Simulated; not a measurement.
# CH5Si2 (charge -1): molecular dynamics

Aim: follow the molecule's vibrations and see whether its bonds hold. The start is relaxed first. Runs: 150 steps of 1 fs under a Langevin thermostat at 300 K; 40 steps of 2 fs under a Nosé-Hoover thermostat at 300 K. SMILES of the start: [CH-]=[SiH][SiH3].

Program: an electronic-structure code. Level of theory: RKS PBE/def2-SVP. These are calculated values, not measurements.

1 further run of the same task is left out (it didn't finish).

**1. The starting structure**

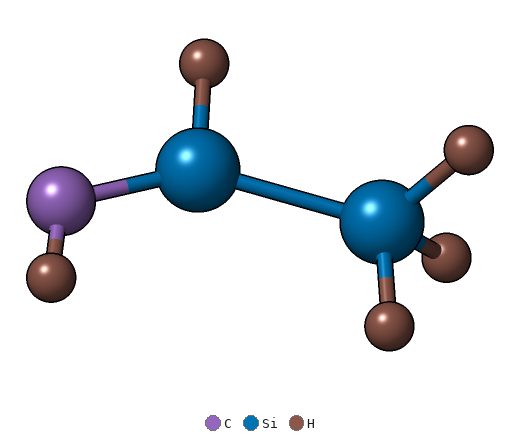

The starting structure, seen from a chosen angle (carbon purple, silicon blue, hydrogen brown).

As a file:

```xyz
8

C    -1.7017    1.0603   -1.6055
Si   -0.2559    0.7347   -0.6988
Si    0.7508   -0.6265    0.8345
H    -2.5453    0.3568   -1.4274
H     0.8554    1.7479   -1.0018
H     1.1891   -0.1205    2.1795
H     1.9396   -1.4733    0.4800
H    -0.2320   -1.6794    1.2395
```

**2. Preparing the start**

input.yaml

```yaml
crystal:
  periodic: [false, false, false]
  atoms:
    - { symbol: C, position_ang: [-1.70173, 1.06032, -1.60547] }
    - { symbol: Si, position_ang: [-0.2559, 0.73468, -0.69881] }
    - { symbol: Si, position_ang: [0.75075, -0.62649, 0.83448] }
    - { symbol: H, position_ang: [-2.54527, 0.35676, -1.42736] }
    - { symbol: H, position_ang: [0.85543, 1.74791, -1.00183] }
    - { symbol: H, position_ang: [1.18906, -0.12046, 2.17953] }
    - { symbol: H, position_ang: [1.93962, -1.47335, 0.48001] }
    - { symbol: H, position_ang: [-0.23196, -1.67937, 1.23946] }
total_charge: -1
basis:
  gaussian: { orbitals: def2-SVP }
hamiltonian:
  xc: pbe
relax:
  f_tol: 0.02
  max_steps: 40
output:
  orbitals: {}
```

Command:

```sh
$ dft run input.yaml --threads 1 --pin off --max-ram 2048MiB --backend cpu --events-out ev --progress --plain --runs-dir out
```

Output, shortened:

```text
Warning: RAYON_NUM_THREADS=1 ignored (pool sized by the plan → 1); use --threads N
[...]
Functional definition: PBE
[...]
840 factors; their error is unknown
[...]
mean field -16855.40293376 eV, -619.4246328134 hartree, gradient 1.6e-5 eV, S^2 0.000000; 0 other end points of the search recorded, 0 dependent functions left out
[...]
reference -16855.40297046 eV, -619.4246341620 hartree; 20, 20 occupied and 55, 55 virtual orbitals, 840 factors
relax step   1: F+E_penalty+E_count = -16855.40293376 eV  Δ(F+E_penalty+E_count) = +0.000e0 eV  max|allowed force component| = 1.140e0 eV/Å  Δτ_max = 0.0000 Å  (27 SCF iters, accepted)
[...]
relax step   6: F+E_penalty+E_count = -16855.57219877 eV  Δ(F+E_penalty+E_count) = -6.026e-4 eV  max|allowed force component| = 2.584e-2 eV/Å  Δτ_max = 0.0388 Å  (29 SCF iters, accepted)
[...]
relax step   7: F+E_penalty+E_count = -16855.57225449 eV  Δ(F+E_penalty+E_count) = -5.573e-5 eV  max|allowed force component| = 3.036e-3 eV/Å  Δτ_max = 0.0027 Å  (21 SCF iters, accepted)
840 factors; their error is unknown
[...]
mean field -16855.57225449 eV, -619.4308552354 hartree, gradient 2.4e-5 eV, S^2 0.000000; 1 other end points of the search recorded, 0 dependent functions left out
[...]
reference -16855.57229097 eV, -619.4308565759 hartree; 20, 20 occupied and 55, 55 virtual orbitals, 840 factors
Total energy: -16855.57229097 eV, -619.4308565759 hartree
Atom 0 at    -1.728166     1.025216    -1.589609 Å, force     0.003036     0.002011    -0.000386 eV/Å
Atom 1 at    -0.191973     0.869679    -0.776733 Å, force     0.000043    -0.000338     0.000412 eV/Å
Atom 2 at     0.699634    -0.653889     0.833012 Å, force    -0.000015    -0.000442     0.000584 eV/Å
Atom 3 at    -2.413249     0.200799    -1.242483 Å, force    -0.002064    -0.001922     0.000782 eV/Å
Atom 4 at     0.928142     1.862243    -1.062165 Å, force    -0.000744     0.000382    -0.000944 eV/Å
Atom 5 at     1.136298    -0.104560     2.194743 Å, force    -0.000285    -0.001140    -0.000961 eV/Å
Atom 6 at     1.913770    -1.502099     0.441677 Å, force    -0.001118     0.000727     0.000787 eV/Å
Atom 7 at    -0.344456    -1.697390     1.201567 Å, force     0.001148     0.000722    -0.000274 eV/Å
Dipole moment:     0.536114    -0.437079     0.587480 e Å
```

It took 23 s on 1 thread of Arm Neoverse N1, shared host; peak memory 0.12 GiB.

The steps of the relaxation:

```csv
step,energy from step 1 (eV),largest force component (eV/Å)
1,0.0000,1.1402
2,-0.1261,0.7540
3,-0.1623,0.1899
4,-0.1640,0.1628
5,-0.1687,0.0572
6,-0.1693,0.0258
7,-0.1693,0.0030
```

Step 1 is the start.

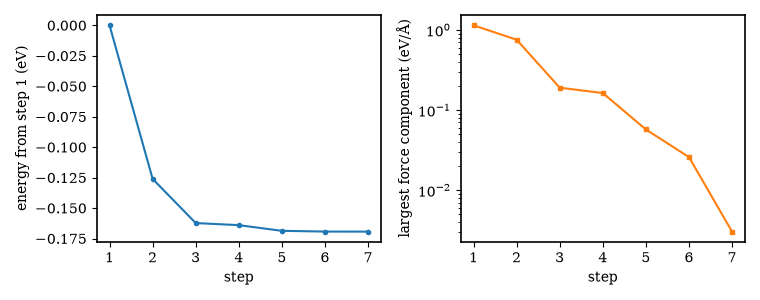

How energy and force went from step to step.

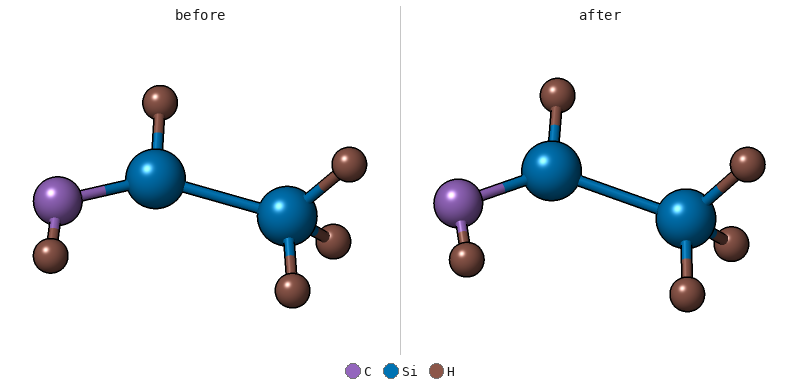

Before and after, at one scale.

After: Bond lengths: C1–Si2 1.745 Å, Si2–Si3 2.389 Å, C1–H4 1.127 Å, Si2–H5 1.524 Å, Si3–H6 1.532 Å, Si3–H7 1.532 Å, Si3–H8 1.521 Å. Angles: C1–Si2–Si3 134.4°, C1–Si2–H5 120.1°, Si3–Si2–H5 105.5°, Si2–C1–H4 109.1°, Si2–Si3–H6 118.5°, Si2–Si3–H7 118.5°, Si2–Si3–H8 110.2°, H6–Si3–H7 101.5°, H6–Si3–H8 103.1°, H7–Si3–H8 103.1°.

**3. Run 1**

150 steps of 1 fs under a Langevin thermostat at 300 K, from the relaxed start.

input.yaml

```yaml
crystal:
  periodic: [false, false, false]
  atoms:
    - { symbol: C, position_ang: [-1.728166, 1.025216, -1.589609] }
    - { symbol: Si, position_ang: [-0.191973, 0.869679, -0.776733] }
    - { symbol: Si, position_ang: [0.699634, -0.653889, 0.833012] }
    - { symbol: H, position_ang: [-2.413249, 0.200799, -1.242483] }
    - { symbol: H, position_ang: [0.928142, 1.862243, -1.062165] }
    - { symbol: H, position_ang: [1.136298, -0.10456, 2.194743] }
    - { symbol: H, position_ang: [1.91377, -1.502099, 0.441677] }
    - { symbol: H, position_ang: [-0.344456, -1.69739, 1.201567] }
total_charge: -1
basis:
  gaussian: { orbitals: def2-SVP }
hamiltonian:
  xc: pbe
md:
  timestep: 1.0
  n_steps: 150
  ensemble: nvt_langevin
  temperature: 300.0
  initial_velocities: maxwell_boltzmann
  seed: 794232
  friction: 0.05
```

Command:

```sh
$ dft run input.yaml --threads 1 --pin off --max-ram 2048MiB --backend cpu --events-out ev --progress --plain --runs-dir out
```

Output, shortened:

```text
Warning: RAYON_NUM_THREADS=1 ignored (pool sized by the plan → 1); use --threads N
[...]
[... 1 set-up line as earlier in the session ...]
[...]
840 factors; their error is unknown
[...]
mean field -16855.57225308 eV, -619.4308551836 hartree, gradient 2.2e-5 eV, S^2 0.000000; 0 other end points of the search recorded, 0 dependent functions left out
[...]
reference -16855.57228959 eV, -619.4308565253 hartree; 20, 20 occupied and 55, 55 virtual orbitals, 840 factors
md step     0: t =     0.00 fs  T =   262.5 K  F+E_penalty+E_count = -16855.57225308 eV  E_kin = 0.271446 eV  (28 SCF iters)
[...]
md step    18: t =    18.00 fs  T =   208.3 K  F+E_penalty+E_count = -16855.43060175 eV  E_kin = 0.215399 eV  (29 SCF iters)
[...]
md step    36: t =    36.00 fs  T =   129.7 K  F+E_penalty+E_count = -16855.41558532 eV  E_kin = 0.134130 eV  (29 SCF iters)
[...]
md step    54: t =    54.00 fs  T =   240.1 K  F+E_penalty+E_count = -16855.30921908 eV  E_kin = 0.248238 eV  (29 SCF iters)
[...]
md step    72: t =    72.00 fs  T =   208.4 K  F+E_penalty+E_count = -16855.30432176 eV  E_kin = 0.215536 eV  (29 SCF iters)
md step    73: t =    73.00 fs  T =   236.9 K  F+E_penalty+E_count = -16855.30537872 eV  E_kin = 0.244975 eV  (29 SCF iters)
md step    74: t =    74.00 fs  T =   220.7 K  F+E_penalty+E_count = -16855.30327294 eV  E_kin = 0.228222 eV  (30 SCF iters)
```

**4. The output, continued: dynamics from the start**

The log, continued, shortened:

```text
md step    75: t =    75.00 fs  T =   188.2 K  F+E_penalty+E_count = -16855.30490960 eV  E_kin = 0.194632 eV  (28 SCF iters)
[...]
md step    94: t =    94.00 fs  T =   353.7 K  F+E_penalty+E_count = -16855.29857037 eV  E_kin = 0.365794 eV  (29 SCF iters)
[...]
md step   113: t =   113.00 fs  T =   421.8 K  F+E_penalty+E_count = -16855.32907648 eV  E_kin = 0.436170 eV  (30 SCF iters)
[...]
md step   132: t =   132.00 fs  T =   368.2 K  F+E_penalty+E_count = -16855.42369045 eV  E_kin = 0.380771 eV  (29 SCF iters)
[...]
md step   149: t =   149.00 fs  T =   424.3 K  F+E_penalty+E_count = -16855.42163875 eV  E_kin = 0.438787 eV  (30 SCF iters)
[...]
md step   150: t =   150.00 fs  T =   358.6 K  F+E_penalty+E_count = -16855.38784317 eV  E_kin = 0.370790 eV  (28 SCF iters)
Total energy: -16855.38788062 eV, -619.4240796204 hartree
Atom 0 at    -1.173442     1.196986    -1.688990 Å, force    -0.979702    -0.704748    -0.146297 eV/Å
Atom 1 at     0.103763     1.012620    -0.520589 Å, force    -0.439264    -0.524050    -0.073020 eV/Å
Atom 2 at     0.619062    -0.770947     1.027730 Å, force     0.294747    -0.240187     0.614700 eV/Å
Atom 3 at    -2.050335     0.446794    -1.531760 Å, force     0.691822     0.769377     0.060445 eV/Å
Atom 4 at     1.388059     1.628054    -0.971001 Å, force     0.515718     0.223045     0.244005 eV/Å
Atom 5 at     1.313209    -0.371789     2.388025 Å, force    -0.173387    -0.182912    -0.512923 eV/Å
Atom 6 at     1.543343    -1.889258     0.491254 Å, force    -0.036527     0.224721     0.098936 eV/Å
Atom 7 at    -0.539033    -1.652171     1.569971 Å, force     0.126593     0.434754    -0.285845 eV/Å
Dipole moment:     0.357277    -0.443800     0.601683 e Å
```

Wall time 7.1 min (1 thread of Arm Neoverse N1, shared host); peak memory 0.12 GiB.

**5. The trajectory**

The trajectory, every 8 steps (energies from step 0):

```
time (fs)  T (K)  potential energy change (meV/atom)
      0.0    262                                 0.0
      8.0    180                                18.4
     16.0    272                                16.2
     24.0    279                                16.4
     32.0    230                                16.4
     40.0    346                                13.8
     48.0    273                                31.2
     56.0    310                                29.4
     64.0    300                                35.8
     72.0    208                                33.5
     80.0    331                                19.5
     88.0    189                                42.2
     96.0    398                                22.7
    104.0    387                                20.0
    112.0    439                                28.6
    120.0    391                                36.9
    128.0    359                                22.5
    136.0    305                                34.5
    144.0    323                                24.4
    150.0    359                                23.1
```

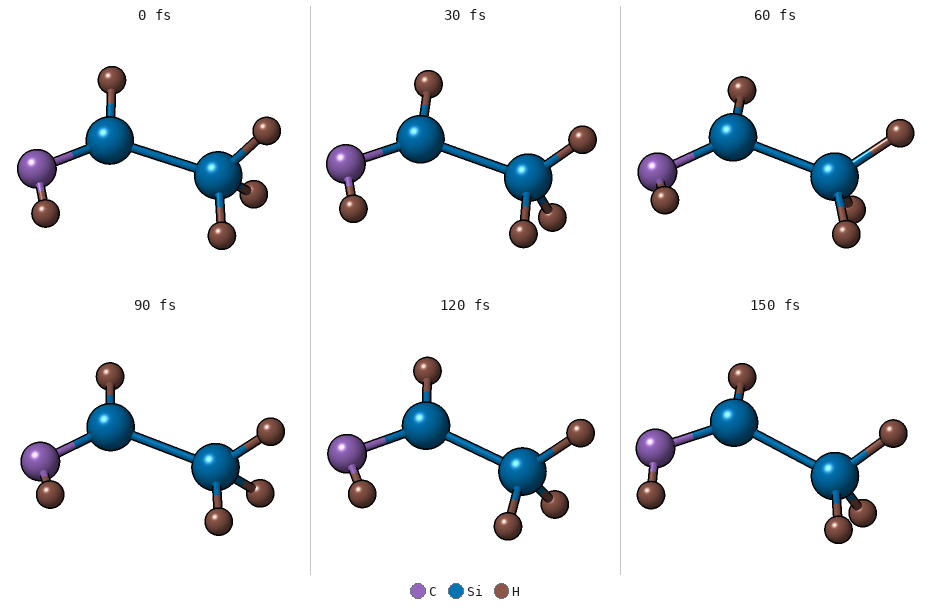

Six frames of the run, seen from a chosen angle. Sticks join atoms within a bonding distance in each frame.

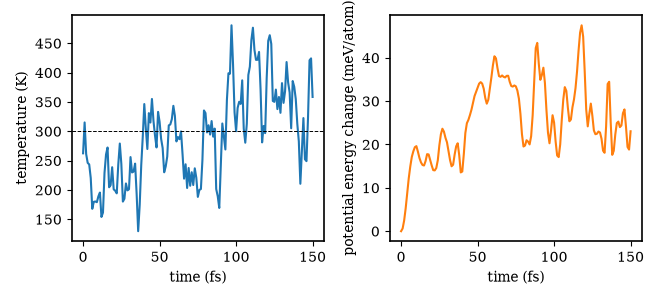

Traces against time; each panel has its own scale. The dashed line is the set temperature.

[end of part 1 of 2]
